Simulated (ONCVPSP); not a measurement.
Pseudopotential generation for P

System: phosphorus (P, Z = 15), core [Ne], reference valence 3s2 3p2.75 (an ion of charge +0.25), valence charge 5.
Method: ONCV potential, Wu-Cohen, non-relativistic, made with ONCVPSP 4.0.1.

### Input
```
# ATOM AND REFERENCE CONFIGURATION
# atsym  z   nc   nv     iexc    psfile
  P 15.00    3    2  -118130      upf
#
#   n    l    f
    1    0    2.00
    2    0    2.00
    2    1    6.00
    3    0    2.00
    3    1    2.75
#
# PSEUDOPOTENTIAL AND OPTIMIZATION
# lmax
    1
#
#   l,   rc,      ep,       ncon, nbas, qcut
    0    1.15    0.00    4    9    6.20
    1    1.75    0.00    5    8    5.60
#
# LOCAL POTENTIAL
# lloc, lpopt,  rc(5),   dvloc0
    0    5    1.15    0.00
#
# VANDERBILT-KLEINMAN-BYLANDER PROJECTORs
# l, nproj, debl
    0    0    0.90
    1    2    1.90
#
# MODEL CORE CHARGE
# icmod, fcfact, rcfact
    3    4.00    1.60
#
# LOG DERIVATIVE ANALYSIS
# epsh1, epsh2, depsh
   -2.00    5.00    0.02
#
# OUTPUT GRID
# rlmax, drl
    6.00    0.01
#
# TEST CONFIGURATIONS
# ncnf
    4
# nvcnf
#   n    l    f
    2
    3    0    2.00
    3    1    3.00
#
    2
    3    0    2.00
    3    1    2.00
#
    2
    3    0    2.00
    3    1    1.00
#
    2
    3    0    1.00
    3    1    4.00
#
```

The log's header says scalar-relativistic, as this program prints it for non-relativistic runs too.

Run as:
```bash
oncvpspnr.x < P.dat > P.out
```

### The program's output (extracts)
```
ONCVPSP  (Optimized Norm-Conservinng Vanderbilt PSeudopotential)
scalar-relativistic version 4.0.1

#   n    l    f        energy (Ha)
    1    0    2.00    -7.6398270E+01
    2    0    2.00    -6.4378507E+00
    2    1    6.00    -4.6643804E+00
    3    0    2.00    -5.8911578E-01
    3    1    2.75    -2.7627077E-01

Reference configufation results
  iterations    23
  all-electron total energy (Ha)   -3.40741542D+02

Begin loop to  construct optimized pseudo wave functions
and semi-local pseudopoentials for all angular momenta

Calculating optimized projector #   1

 for l=   0

    Fraction of norm inside rc  0.127805
    Optimizing pswf for qcut=   6.22 a_B^-1,  ecut=  19.32 Ha

optimize: ERROR ps0norm > uunorm, code will stop
```

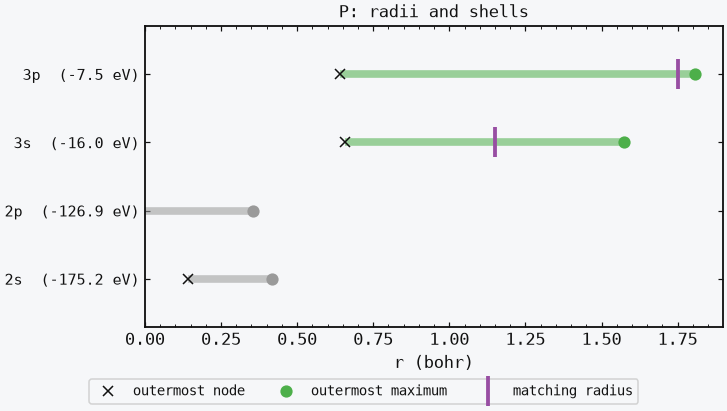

Fig. 1: Outer shells of the all-electron reference atom: each bar runs from the outermost node (or the nucleus) to the outermost maximum of u(r); the tick is the radius chosen for the pseudo-wave. Shells without a tick have no pseudo-wave of their own. Levels, nodes and maxima are from ld1.x, non-relativistic.

- Radii against the shells: 3s: 1.15 bohr, between node and maximum; 3p: 1.75 bohr, between node and maximum.

### Outcome

- outcome: ended with an error
- hardware: 1 CPU thread, shared host

### What went wrong

The generator stopped with the message “optimize: ERROR ps0norm > uunorm, code will stop”. In words: the continuity conditions at rc already need more norm inside rc than the all-electron wave has, so norm conservation cannot be met. It was at work on the s channel when it stopped.

Cost: the ONCVPSP run behind this lasted 0.25 s of wall time on one thread (processor not recorded).
